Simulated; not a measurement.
**Mg2Ge2N: single-point calculation**

- system: Mg2Ge2N (5 atoms in the cell)
- method: DFT, PBE, dispersion d3bjatm, plane waves, PAW, no spin polarisation

The structure was made by a generator, so it may or may not be a known phase. Figures and captions count atoms from 1; the log counts them from 0 in places.

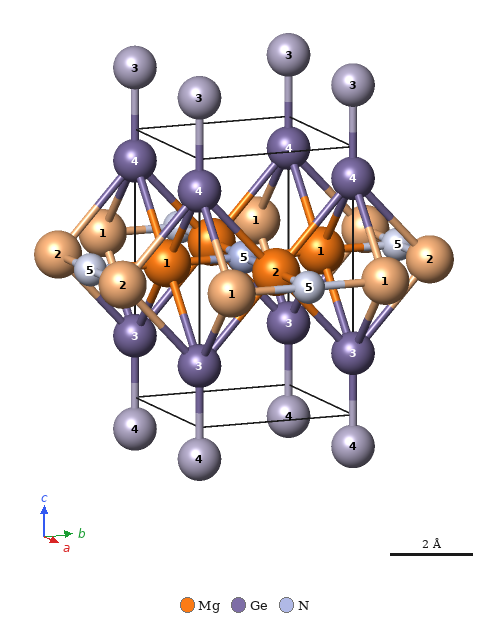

Fig. 1: The structure (ball-and-stick view of the cell of the calculation, seen slightly off an axis; neighbours outside the cell are drawn fainter; atoms are numbered from 1 in the order of the input).

## Key numbers

```csv
quantity,value
outcome,converged
space group (tolerance 0.01 Å),P4/mmm (123)
electrons treated,53
free energy,−12821.2175 eV
Fermi energy,5.368 eV
gap on the k-point mesh,none (metallic)
pressure,−1.26 GPa
largest force (length of the vector),0.057 eV/Å
hardware,"1 thread of Intel Xeon @ 2.70GHz, 189 GiB of memory available, shared host"
wall time,2.1 min
peak memory,0.94 GiB
```

## Remarks

Settings chosen away from the usual ones: hamiltonian.dispersion set to d3bjatm; scf.mixing.preconditioner set to kerker; crystal.symmetry set to {"detect": false}. The cell holds an odd number of electrons but the run has no spin polarisation, so it comes out as a metal.

## Input file
```yaml
crystal:
  lattice:
    - [4.0658094081, 0.0, 0.0]
    - [0.0, 4.0658094081, 0.0]
    - [0.0, 0.0, 6.6761391202]
  atoms:
    - { symbol: Mg, position: [0.5, 0.0, 0.5560168246] }
    - { symbol: Mg, position: [0.0, 0.5, 0.5560168246] }
    - { symbol: Ge, position: [0.0, 0.0, 0.2296784504] }
    - { symbol: Ge, position: [0.0, 0.0, 0.8820467773] }
    - { symbol: "N", position: [0.5, 0.5, 0.5554474731] }
  symmetry: { detect: false }
basis:
  ecutwfc: 420
kpoints:
  mp_grid: { grid: [10, 10, 6] }
hamiltonian:
  xc: pbe
  dispersion: d3bjatm
scf:
  occupations: { method: gaussian, width: 0.1 }
  mixing: { preconditioner: kerker }
output:
  forces: true
  eigenvalues: true
  stress: true
```

Run as:
```bash
dft run input.yaml --threads 1 --pin off --max-ram 2560MiB --backend cpu --events-out ev --progress --plain --runs-dir out
```

## Log
```
Engine: dft, x86_64-unknown-linux-gnu
Pseudopotentials: kind: paw
Pseudopotential: Mg, paw, valence charge 10, recommended cutoff 420 eV (normal), Mg.paw
Pseudopotential: Ge, paw, valence charge 14, recommended cutoff 420 eV (normal), Ge.paw
Pseudopotential: N, paw, valence charge 5, recommended cutoff 420 eV (normal), N.paw
Functional definition: PBE
  parameter kappa = 0.804
  parameter beta = 0.06672455060314922
  exchange = pbe_x(kappa = kappa, mu = beta*pi^2/3)
  correlation = pbe_c(beta = beta)
Crystal: 5 atoms, lattice volume = 110.362 Å³
Basis set: ecut = 420 eV, 2151 PW (Γ), exchange–correlation on 60×60×90 points (8 copies of the dense FFT grid, shifted against one another)
Bands: 32, of which v1, the nominal top of the filled ones, is band 27 counted from 1 (26 counted from 0)
Symmetry: 1 space group operations
k-points: 304 of 600 (time reversal used)
Non-local potential: Mg, projectors of the file, l = 0: 3, l = 1: 2, l = 2: 1
Non-local potential: Ge, projectors of the file, l = 0: 2, l = 1: 2, l = 2: 3, l = 3: 1
Non-local potential: N, projectors of the file, l = 0: 2, l = 1: 2, l = 2: 1
PAW form: soft (Blöchl's): semilocal exchange-correlation on the pseudo side does not see the compensation charge
PAW one-centre angular grid: Mg, 110 points (default); XC on 64 Gauss nodes
PAW one-centre angular grid: Ge, 590 points (default); XC on 64 Gauss nodes
PAW one-centre angular grid: N, 110 points (default); XC on 64 Gauss nodes
Initial density: superposition of atomic densities (neutral atoms: chi_scale 0, normalization atom), corrected by the library's trained network
Initial wavefunctions: pseudopotential atomic-orbital guess
Functional: x = pbe(κ = 0.804, μ = 0.2195149727645171), c = pbe(β = 0.06672455060314922)
SCF iter   1: F=—  HF=-12821.219553 eV  |F-HF|=—  |Δ(HF+E_count)|=         —  Δρ=3.55e-3  dr2=3.84e-2  ethr=1.77e-3  ⟨swp⟩=6.1  Hψ=39660  notcnv=0
SCF iter   2: F=—  HF=-12821.216742 eV  |F-HF|=—  |Δ(HF+E_count)|=   2.81e-3  Δρ=1.87e-3  dr2=8.11e-3  ethr=7.25e-5  ⟨swp⟩=1.7  Hψ=13463  notcnv=0
SCF iter   3: F=—  HF=-12821.216705 eV  |F-HF|=—  |Δ(HF+E_count)|=   3.69e-5  Δρ=9.62e-4  dr2=6.00e-3  ethr=1.53e-5  ⟨swp⟩=2.2  Hψ=11838  notcnv=0
SCF iter   4: F=—  HF=-12821.217388 eV  |F-HF|=—  |Δ(HF+E_count)|=   6.83e-4  Δρ=4.42e-4  dr2=6.48e-4  ethr=1.13e-5  ⟨swp⟩=2.0  Hψ=11961  notcnv=0
SCF iter   5: F=—  HF=-12821.217629 eV  |F-HF|=—  |Δ(HF+E_count)|=   2.41e-4  Δρ=2.24e-4  dr2=1.10e-4  ethr=1.22e-6  ⟨swp⟩=2.0  Hψ=13232  notcnv=0
SCF iter   6: F=—  HF=-12821.217673 eV  |F-HF|=—  |Δ(HF+E_count)|=   4.41e-5  Δρ=7.69e-5  dr2=1.19e-5  ethr=2.07e-7  ⟨swp⟩=2.8  Hψ=17187  notcnv=0
SCF iter   7: F=—  HF=-12821.217510 eV  |F-HF|=—  |Δ(HF+E_count)|=   1.63e-4  Δρ=4.69e-5  dr2=2.84e-6  ethr=2.25e-8  ⟨swp⟩=2.0  Hψ=16598  notcnv=0  defer=8
SCF iter   8: F=—  HF=-12821.217512 eV  |F-HF|=—  |Δ(HF+E_count)|=   1.36e-6  Δρ=2.17e-5  dr2=4.80e-7  ethr=5.35e-9  ⟨swp⟩=2.0  Hψ=15216  notcnv=0  defer=8
SCF iter   9: F=-12821.217513 eV  HF=-12821.217512 eV  |F-HF|=1.73e-7  |Δ(HF+E_count)|=   6.09e-7  Δρ=6.63e-6  dr2=6.64e-8  ethr=1.89e-10  ⟨swp⟩=8.8  Hψ=40243  notcnv=0
SCF 1 converged in 9 iterations: F = -12821.217513 eV  dr2 = 6.64e-8
  greatest PAW one-centre occupation: 1.000 electrons in one spin orbital (limit 2), on the Mg atom at site 1 (counted from 0), in its partial waves of l = 0
SCF converged after 9 iterations
Free energy (F): -12821.217513 eV
Harris-Foulkes:  -12821.217512 eV  (|F-HF|=1.73e-7)
Internal energy: -12821.207451 eV  (E = F + TS)
E sigma→0 (E₀):  -12821.212482 eV
Entropy (-TS):   -0.010061 eV (-2.012 meV/atom)
Fermi energy:    5.368484 eV
--- Per-component energies (eV) ---
  E_band       = -1096.987821
  E_kinetic    = 499.163644
  E_local      = -9177.513761  (includes V_loc(G=0)·N_el)
  E_nonlocal   = 1068.174597
  E_hartree    = 3739.251573
  E_xc         = -267.001562
  E_vxc        = -277.107048  (∫ρ·V_xc dr)
  E_paw        = -4744.714119  (= ΣΔE_a)
  E_vpaw       = -688.202057  (= ΣTr[D̂ρ^β])
  E_aug_tail   = 0.000619  (compensation charges beyond the density's cutoff)
  E_ewald      = -3937.494512
  E_disp       = -1.073932  (pairwise vdW)
  E_smearing   = -0.010061  (= −TS)
  E_closure    = -0.000000  (closes the sum)
  Σ components = -12821.217513   (vs F -12821.217513, Δ=0.00e0)
--- Forces (eV/Å), atoms counted from 1 ---
  atom   1  Mg    -0.00000000    -0.00000000     0.00042958
  atom   2  Mg    -0.00000001    -0.00000001     0.00042956
  atom   3  Ge    -0.00000001     0.00000000    -0.05727878
  atom   4  Ge     0.00000001     0.00000000     0.05371429
  atom   5  N      0.00000000     0.00000000     0.00270326
  max |Σ_I F_I| component: 2.09e-6 eV/Å
--- Stress (GPa, compression-positive) ---
       -1.387030      -0.000000       0.000000
       -0.000000      -1.387030       0.000000
       -0.000000      -0.000000      -1.003033
  P = ⅓ Tr σ = -1.2590 GPa (-12.590 kbar)
--- Band table (eV; the first three rows and the last of 304) ---
  k-point 0: bands = ["-69.8345", "-69.8255", "-36.6779", "-36.6779", "-36.6325", "-36.6216", "-36.4595", "-36.4594", "-19.4225", "-19.3319", "-19.3243", "-19.3161", "-19.3161", "-19.3135", "-19.3067", "-19.1783", "-19.1783", "-19.0759", "-8.0318", "-4.4446", "-1.7473", "1.5131", "2.5472", "2.5472", "4.2547", "5.9502", "5.9502", "7.7060", "7.7060", "9.0898", "9.3905", "10.3966"]
  k-point 1: bands = ["-69.8345", "-69.8255", "-36.6779", "-36.6779", "-36.6325", "-36.6216", "-36.4595", "-36.4594", "-19.4222", "-19.3319", "-19.3243", "-19.3161", "-19.3161", "-19.3135", "-19.3067", "-19.1783", "-19.1783", "-19.0763", "-8.0280", "-4.4504", "-1.8203", "1.7262", "2.5578", "2.5578", "4.3223", "5.8797", "5.8797", "7.7597", "7.7597", "8.2129", "9.4729", "9.6135"]
  k-point 2: bands = ["-69.8345", "-69.8255", "-36.6779", "-36.6779", "-36.6325", "-36.6216", "-36.4595", "-36.4594", "-19.4215", "-19.3318", "-19.3243", "-19.3160", "-19.3160", "-19.3135", "-19.3067", "-19.1784", "-19.1784", "-19.0769", "-8.0204", "-4.4622", "-1.9498", "2.1623", "2.5793", "2.5793", "4.6191", "5.7504", "5.7504", "6.6527", "7.8538", "7.8538", "9.7092", "9.8778"]
  k-point 303: bands = ["-69.8300", "-69.8300", "-36.7053", "-36.6463", "-36.6268", "-36.6268", "-36.5002", "-36.4279", "-19.4199", "-19.3264", "-19.3256", "-19.3171", "-19.3171", "-19.3084", "-19.3083", "-19.1794", "-19.1794", "-19.0749", "-7.5139", "-3.6503", "-1.2852", "1.2061", "1.2061", "3.3374", "3.3374", "3.8053", "4.1312", "6.1134", "6.1134", "6.2714", "10.1828", "10.9597"]
```

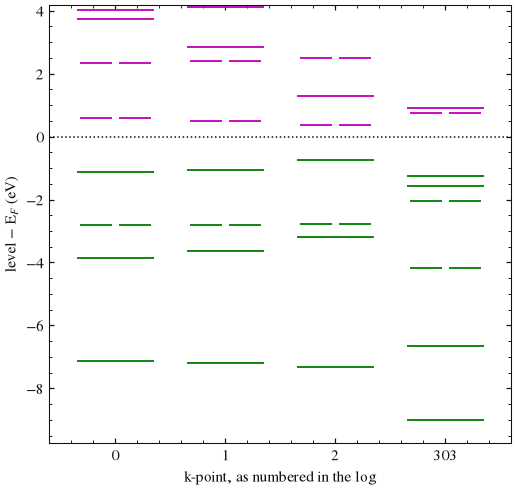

Fig. 2: Kohn–Sham levels near the Fermi level (dotted) at the few k-points that the log prints; levels within 0.02 eV of each other stand side by side. The system is metallic on the full mesh.
